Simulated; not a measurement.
# CsH3: from a guess to a relaxed structure

The task: take a trial cell of CsH3 to zero force and stress.

Computed with an electronic-structure code (DFT PBE, scalar-relativistic, plane waves, PAW, unless a step's input says otherwise).

## Step 1: The starting structure

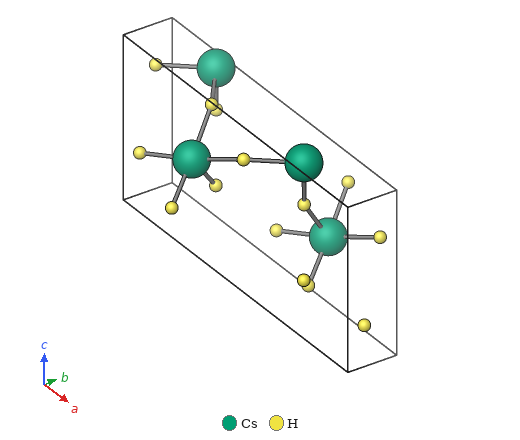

Start, viewed slightly off an axis; caesium teal, hydrogen yellow. Atoms on the faces are drawn again on the opposite ones. The cell drawn here is the conventional one.

Cell or atoms stand a little off a more symmetric structure (R-3c at a tolerance of 0.3 Å), so results at this geometry aren't those of that ideal crystal.

As a file:

```xyz
8
Lattice="6.3086 -3.6422 0.0000 6.3086 3.6422 0.0000 -4.2057 0.0000 5.9478" Properties=species:S:1:pos:R:3 pbc="T T T"
Cs    3.0791   -1.8211    0.1063
Cs    0.9762    1.8211    3.0802
H     5.2571   -1.1804    1.4869
H     1.5480   -0.3204    1.4869
H     8.9663   -0.3204    1.4869
H     3.1543    1.1804    4.4608
H     6.8634    0.3204    4.4608
H    -0.5549    0.3204    4.4608
```

A structure generator made this guess: perovskite family, tilts a-a-a-, polar shift along [011] (Cc, No. 9). The dimensions are guesses.

## Step 2: A first look at the guess

Input file input.yaml:

```yaml
crystal:
  lattice:
    - [6.30855806, -3.64224769, 0.0]
    - [6.30855806, 3.64224769, 0.0]
    - [-4.20570537, 0.0, 5.94776557]
  atoms:
    - { symbol: Cs, position: [0.5, 0.0, 0.01787577] }
    - { symbol: Cs, position: [0.0, 0.5, 0.51787577] }
    - { symbol: H, position: [0.66204556, 0.33795444, 0.25] }
    - { symbol: H, position: [0.25, 0.16204556, 0.25] }
    - { symbol: H, position: [0.83795444, 0.75, 0.25] }
    - { symbol: H, position: [0.33795444, 0.66204556, 0.75] }
    - { symbol: H, position: [0.75, 0.83795444, 0.75] }
    - { symbol: H, position: [0.16204556, 0.25, 0.75] }
basis:
  ecutwfc: 420
kpoints:
  mp_grid: { grid: [4, 4, 4] }
hamiltonian:
  xc: pbe
scf:
  occupations: { method: gaussian, width: 0.1 }
  lower_state_search: "off"
output:
  forces: true
  stress: true
  eigenvalues: true
```

Started as:

```sh
dft run input.yaml --threads 1 --pin off --max-ram 2560MiB --backend cpu --events-out ev --progress --plain --runs-dir out
```

What it wrote, shortened:

```text
[...]
SCF converged after 8 iterations
Free energy (F): -11426.574601 eV
[...]
E sigma→0 (E₀):  -11426.553370 eV
Entropy (-TS):   -0.042462 eV (-5.308 meV/atom)
Fermi energy:    -1.576364 eV
[...]
--- Forces (eV/Å), atoms counted from 1 ---
  atom   1  Cs     0.22601996     0.00411924    -0.30753548
  atom   2  Cs     0.22601996    -0.00411924    -0.30753548
  atom   3  H     -0.02683958    -0.04201858     0.03902142
  atom   4  H     -0.07185933     0.13639692     0.13859200
  atom   5  H     -0.12730948    -0.08796410     0.12992062
  atom   6  H     -0.02683958     0.04201858     0.03902142
  atom   7  H     -0.12730948     0.08796410     0.12992062
  atom   8  H     -0.07185933    -0.13639692     0.13859200
[...]
--- Stress (GPa, compression-positive) ---
       -0.550361      -0.000000      -0.001044
       -0.000000      -0.493059       0.000000
       -0.001044       0.000000      -0.527458
  P = ⅓ Tr σ = -0.5236 GPa (-5.236 kbar)
--- Band table (eV; the first three rows and the last of 24) ---
  k-point 0: bands = ["-21.8251", "-21.8000", "-8.9402", "-8.9289", "-8.9184", "-8.6311", "-8.6219", "-8.6148", "-3.0603", "-2.4855", "-2.4837", "-1.1783", "-1.1689", "-1.1629", "3.0654", "3.0965", "3.1139", "5.3345", "5.3766"]
[...]
```

It took 18 s on 1 thread of Arm Neoverse N1, shared host; peak memory 0.45 GiB.

The probe gives pressure -0.5 GPa, largest force 0.38 eV/Å, gap on this mesh none (metal). The coarse relaxation is skipped.

[end of part 1 of 3]
